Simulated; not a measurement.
BH2SO: several calculations on one system

### Relaxation

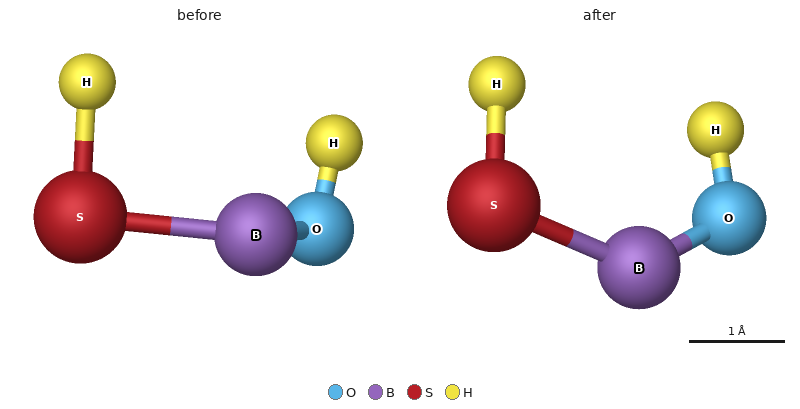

The structure of BH2SO (multiplicity 2) before (left) and after (right) a relaxation, at one scale.

The picture is a ball-and-stick view, seen at a tilt.

The run was meant to prepare an end point of a later path (torsion) calculation, from a guessed geometry; whether the relaxed structure still is that end point isn't judged here.

Computed with UKS PBE-D4/def2-SVP. Settings: collinear spin; force threshold 0.015 eV/Å; at most 40 steps.

Question: Summarise the run.

Answer: The largest move after the best rigid fit is that of the B atom, 0.49 Å. Largest moves by element: B 0.49 Å, S 0.37 Å, H 0.32 Å, O 0.26 Å. Among the contacts that change: B–O 1.435 → 1.341 Å, B–S 1.855 → 1.791 Å, H–O 0.936 → 0.983 Å, H–S 1.422 → 1.382 Å. Among the angles between lasting bonds that change: O–B–S 118.2° → 133.0°, B–O–H 106.5° → 115.9°, B–S–H 93.0° → 99.9°. Among other motions, groups turn about B–O by about 90°, B–S by about 90°. After 10 geometry steps the energy has fallen by 111.8 kJ/mol. The largest force component goes from 2.8 to 0.0046 eV/Å.

### Relaxation

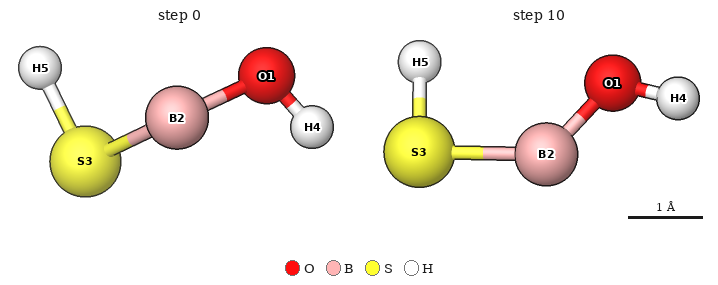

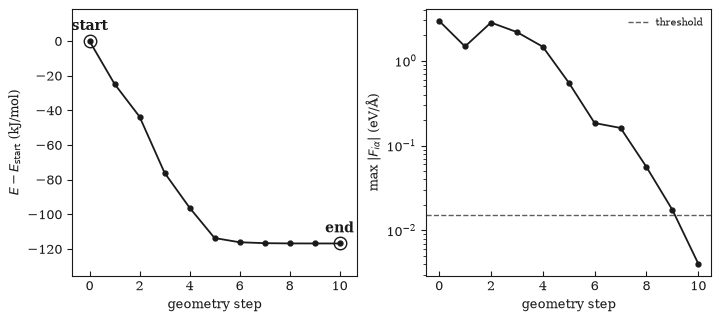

First and last geometry of a relaxation of BH₂SO (multiplicity 2), with the history of the run. Style: ball-and-stick. Shown at a tilt.

The run was meant to prepare an end point of a later path (torsion) calculation, from a guessed geometry; whether the relaxed structure still is that end point isn't judged here.

These are results of UKS PBE-D4/def2-SVP, not measurements. (collinear spin; force threshold 0.015 eV/Å; at most 40 steps)

### Did the run converge, and what did it change?

It converged. The energy falls by 116.8 kJ/mol in 10 geometry steps. The largest force component goes from 3 to 0.0041 eV/Å. The largest move after the best rigid fit is that of B2, 0.64 Å. Largest moves by element: B 0.64 Å, S 0.53 Å, H 0.48 Å, O 0.24 Å. Some distances before and after: O1–B2 1.435 → 1.352 Å, B2–S3 1.855 → 1.793 Å, S3–H5 1.422 → 1.375 Å, O1–H4 0.936 → 0.974 Å. Bond angles that change, for instance: O1–B2–S3 118.2° → 125.6°, B2–O1–H4 106.5° → 113.0°, B2–S3–H5 93.0° → 97.7°. Among other motions, groups turn about O1–B2 by about 90°, B2–S3 by about 90°.

```json
{"step": "0", "E − E(0), kJ/mol": "0.00", "largest force component, eV/Å": "2.9570"}
{"step": "1", "E − E(0), kJ/mol": "-24.73", "largest force component, eV/Å": "1.4764"}
{"step": "2", "E − E(0), kJ/mol": "-43.59", "largest force component, eV/Å": "2.8251"}
{"step": "3", "E − E(0), kJ/mol": "-75.98", "largest force component, eV/Å": "2.1833"}
{"step": "4", "E − E(0), kJ/mol": "-96.12", "largest force component, eV/Å": "1.4660"}
{"step": "5", "E − E(0), kJ/mol": "-113.63", "largest force component, eV/Å": "0.5542"}
{"step": "6", "E − E(0), kJ/mol": "-116.07", "largest force component, eV/Å": "0.1846"}
{"step": "7", "E − E(0), kJ/mol": "-116.59", "largest force component, eV/Å": "0.1616"}
{"step": "8", "E − E(0), kJ/mol": "-116.74", "largest force component, eV/Å": "0.0560"}
{"step": "9", "E − E(0), kJ/mol": "-116.76", "largest force component, eV/Å": "0.0175"}
{"step": "10", "E − E(0), kJ/mol": "-116.77", "largest force component, eV/Å": "0.0041"}
```

### Path

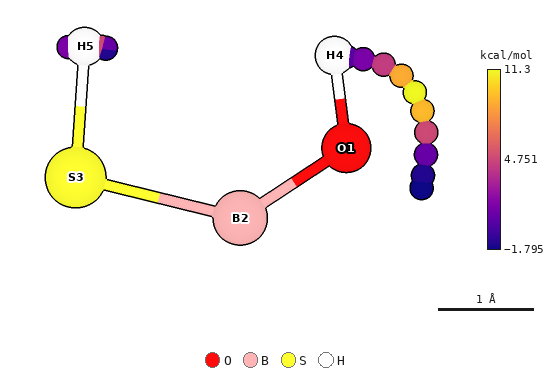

NEB run on BH₂SO (multiplicity 2). Images are numbered from 0 (start) to 10 (end). The start is drawn whole; smaller spheres mark the moving atoms (H) in the later images, joined by lines and coloured by the energy of the image relative to the start. The picture is a ball-and-stick view, seen face on.

These are results of an electronic-structure code, UKS PBE-D4/def2-SVP, not measurements.

Input file:
```yaml
crystal:
  periodic: [false, false, false]
  atoms:
    - { symbol: O, position_ang: [-1.310895, -0.048611, -0.439097] }
    - { symbol: B, position_ang: [-0.45554, 0.826855, 0.109486] }
    - { symbol: S, position_ang: [1.25809, 0.706178, 0.616654] }
    - { symbol: H, position_ang: [-0.95377, -0.948064, -0.608874] }
    - { symbol: H, position_ang: [1.512015, -0.609959, 0.280532] }
magnetization:
  spin_polarized: true
  initial_magnetization: 1
basis:
  gaussian: { orbitals: def2-SVP }
hamiltonian:
  xc: pbe
  dispersion: d4
neb:
  order_check: false
  images: 9
  f_tol: 0.03
  max_iterations: 60
  initial_path: idpp
  final_atoms:
    - { symbol: O, position_ang: [-0.86315286, -0.55728971, -0.45731412] }
    - { symbol: B, position_ang: [-0.36737755, 0.58814907, 0.06259822] }
    - { symbol: S, position_ang: [1.30417282, 0.8220485, 0.6675363] }
    - { symbol: H, position_ang: [-1.79566865, -0.48051099, -0.72901092] }
    - { symbol: H, position_ang: [1.77192624, -0.44599788, 0.41489151] }
```

Run as
```bash
dft run input.yaml --threads 1 --pin off --max-ram 2048MiB --backend cpu --events-out ev --progress --plain --runs-dir out
```

### What moves, how far, and at what cost in energy?

The motion is an in-plane inversion: the angle B2–O1–H4 opens from 116° to 180° on the way and closes on the other side (113° at the end). No bond forms or breaks between the ends. Bond angles that change up to the highest image, for instance: B2–O1–H4 115.9° → 179.8°, O1–B2–S3 133.0° → 128.7°. Forward barrier 11.3 kcal/mol, backward barrier 13.1 kcal/mol, with image 5 at the top; the reaction energy is −1.8 kcal/mol. The band converged in 6 iterations. The largest component of the band force went from 1.4 to 0.018 eV/Å. The climbing image converged on the top of the path. Its vibrational analysis gives 2 imaginary modes over 30i cm⁻¹, so it isn't confirmed as a transition state.

The run took 88 s on 1 thread of Arm Neoverse V2, on a shared host, peak memory 0.21 GiB.
